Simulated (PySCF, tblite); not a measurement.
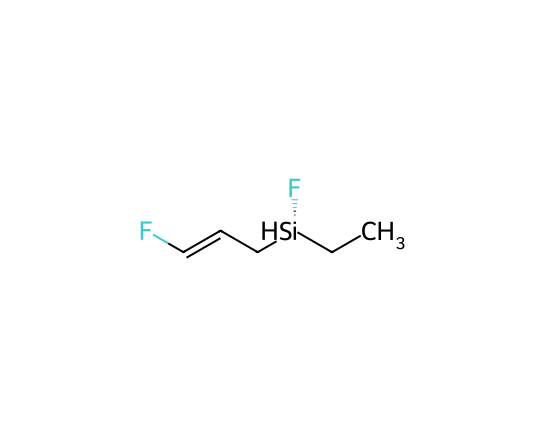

2D structure.

Question: Give its SMILES.

Answer: CC[Si@@H](F)C/C=C/F

Question: Give the formula, hydrogens included.

Answer: C5H10F2Si.

Question: An optimisation with GFN2-xTB gave a structure of which point group?

Answer: C1.

The parts below concern this one geometry. Atoms keep their numbers from picture to picture. Computed geometry: GFN2-xTB optimisation. A GFN2-xTB frequency run at this geometry shows a minimum.

## Dipole moment

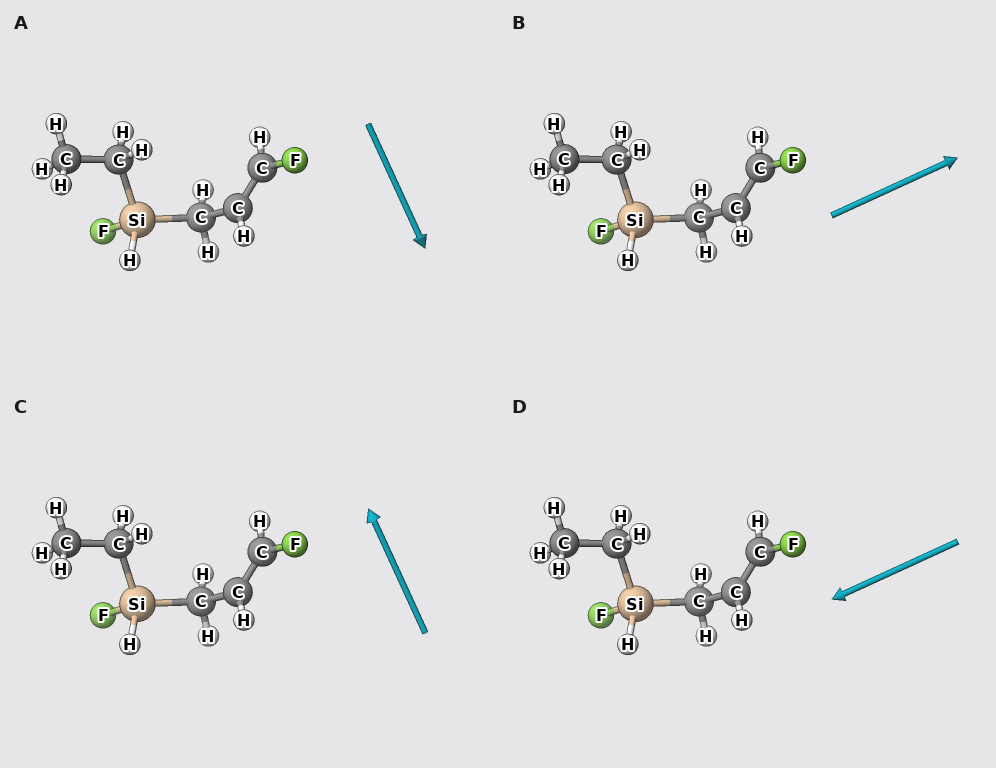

The same molecule four times, each with an arrow. A GFN2-xTB frequency run at this geometry shows a minimum. Method: PBE0/pcSseg-1, gas phase (PySCF 2.14.0).

Question: Which arrow points along the dipole moment, from the negative to the positive end?

Answer: C. The dipole moment is 0.67 D.

## Excitation

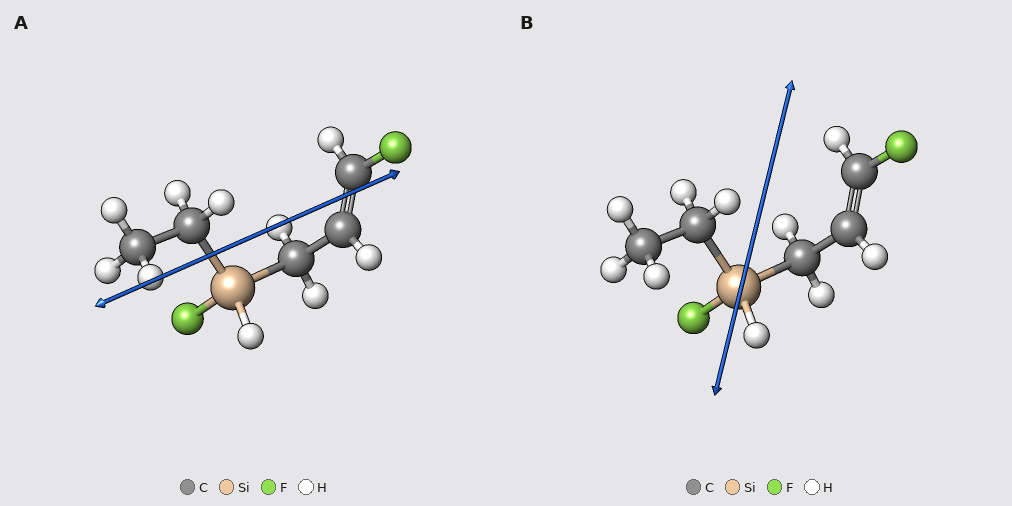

The double arrows show the directions of two transition dipoles from the ground state (lengths mean nothing). A GFN2-xTB frequency run at this geometry shows a minimum. Level of theory: TDDFT CAM-B3LYP/def2-SVPD, vertical, gas phase, core orbitals frozen in the response (PySCF 2.14.0).

Question: One belongs to singlet state 2 and one to singlet state 3. Which is which?

Answer: A: state 3, 7.13 eV (174 nm), oscillator strength 0.018, of mixed character, with the largest part HOMO → LUMO+3 (weight 0.33).
B: state 2, 6.98 eV (178 nm), oscillator strength 0.034, of mixed character, with the largest part HOMO → LUMO+2 (weight 0.47).

## NMR shielding

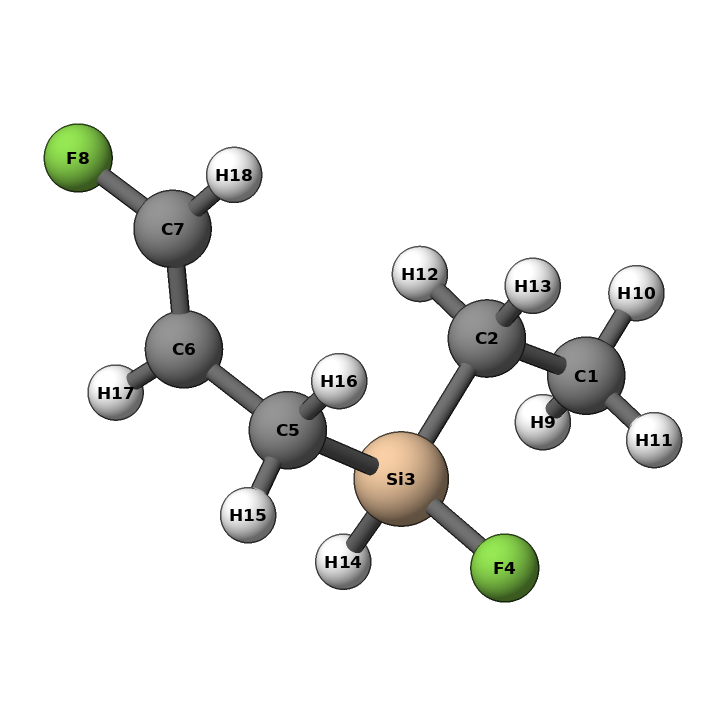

A GFN2-xTB frequency run at this geometry shows a minimum. Level of theory: GIAO PBE0/pcSseg-1 NMR shielding, non-relativistic, gas phase (PySCF 2.14.0). Principal shieldings σ11 ≤ σ22 ≤ σ33, span Ω = σ33 − σ11, skew κ = 3(σiso − σ22)/Ω.

Question: Which F atom has the most anisotropic shielding?

Answer: F8, with a span of 175 ppm.

Give the shielding tensors of the F atoms.

```json
{"atom": "F4", "σ11": "375.4", "σ22": "382.1", "σ33": "389.3", "σiso": "382.3", "Ω": "13.9", "κ": "0.04"}
{"atom": "F8", "σ11": "201.6", "σ22": "301.4", "σ33": "376.9", "σiso": "293.3", "Ω": "175.3", "κ": "−0.14"}
```

Shieldings and span in ppm.

The geometry is semi-empirical. Around Si such bond lengths and angles can be off by a tenth of an ångström or more and by several degrees, and values that hang on the shape move with them.

Wall-clock times with 18 atoms in the input: PBE0/pcSseg-1 NMR shielding in PySCF, 30 s; TDDFT CAM-B3LYP/def2-SVPD in PySCF, 84 s. They ran on one thread of Arm Neoverse V2. Each time covers all that its run computed. The hosts were shared with other jobs.
